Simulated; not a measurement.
```xyz
18

Ge    0.4069    1.6255    0.4220
H     0.5498    1.5791    1.9613
H     1.8100    1.7177   -0.2249
C    -0.7825    3.0474   -0.1412
H    -1.7783    2.8934    0.2999
H    -0.8786    3.0435   -1.2365
H    -0.3994    4.0262    0.1818
O    -0.3642    0.1279   -0.1716
C     0.3341   -1.0954   -0.2595
C    -0.4275   -1.9803   -1.2293
C     0.4886   -1.7429    1.1092
H     1.3498   -0.9186   -0.6762
H    -1.4435   -2.1672   -0.8469
H     0.0791   -2.9474   -1.3700
H    -0.5180   -1.4838   -2.2065
H     1.0594   -1.0983    1.7959
H    -0.5025   -1.9206    1.5563
H     1.0170   -2.7060    1.0362
```

Geometry: PBE0-D4/def2-SVP.

Theory: RKS PBE0-D4/def2-TZVP.

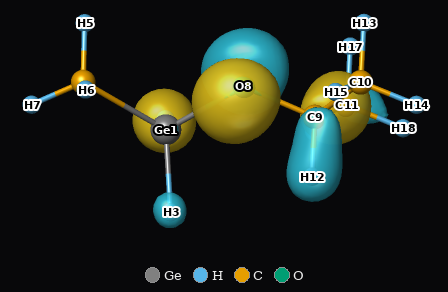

C4H12GeO (GeH2Me(OiPr)). The HOMO at ±0.15 Å⁻³ᐟ² (yellow and cyan are the two phases), seen from one side.

Question: What is the character of this orbital?

Answer: Its weight (Hirshfeld) is mainly on O8 (about 55 %), C9 (about 10 %), C11 (about 10 %), Ge1 (about 10 %) and H2 (about 5 %). Its energy is −7.49 eV.

Run time: the PBE0-D4/def2-TZVP single point behind this (18 atoms in its input) took 6 s of wall time on 4 threads of Arm Neoverse V1. The command was `dft run in.yaml --threads 4 --pin off --events-out ev --progress --plain --max-ram 4787MiB`. The host was shared with other jobs. The program was a development build.
